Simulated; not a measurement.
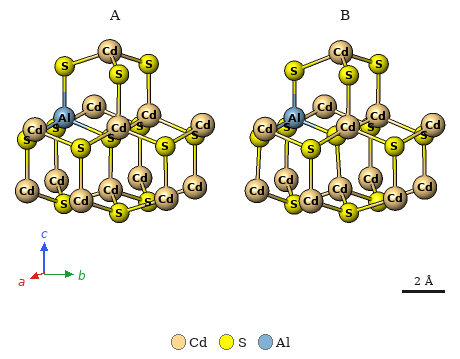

Two geometries of a defect cell of composition Cd₄₇S₄₈Al, drawn at one scale. One is the start of a relaxation, the other its converged end. Style: ball-and-stick. Shown: the atoms within 5.8 Å of the atom that moves most (axes of the cell of the calculation (origin shifted)), slightly off an axis.

Level of theory: DFT, PBEsol, PAW, plane waves. (plane-wave cutoff 420 eV; k-point mesh 1 × 1 × 1; mesh shifted by (0.25, 0.25, 0.25); collinear spin; atoms relaxed in a fixed cell; force threshold 0.03 eV/Å; at most 80 steps)

Which of the two is the end point?

Answer. Structure B is the relaxed one. The energy falls by 1.249 eV per cell of the calculation in 4 geometry steps. Largest force component: 1.4 eV/Å at the start, 0.0051 eV/Å at the end. The largest move is that of an S atom, 0.26 Å along [0 −2 1]. Largest moves by element: S 0.26 Å, Cd 0.09 Å, Al 0.04 Å. The cell doesn't change. Among the contacts that change: Al–S 2.581 → 2.300 Å, Al–S 2.552 → 2.296 Å, Al–S 2.496 → 2.300 Å, Cd–S 2.471 → 2.594 Å. Bond angles that change, for instance: Cd–S–Cd 110.6° → 104.9°, Cd–S–Cd 110.4° → 104.8°, Cd–S–Al 108.1° → 113.4°. The program noted that the starting moments weren't kept.

Cost: the PBEsol relaxation behind this (96 atoms in its input) took 23 s on one NVIDIA GB300 GPU, with 8 threads of Arm Neoverse V2. The command was `dft run in.yaml --threads 8 --pin off --max-ram 118750MiB --runs-dir r --events-out ev --progress --plain --backend cuda --devices 0,`. The host was shared, so the time is rough. The program was a development build.
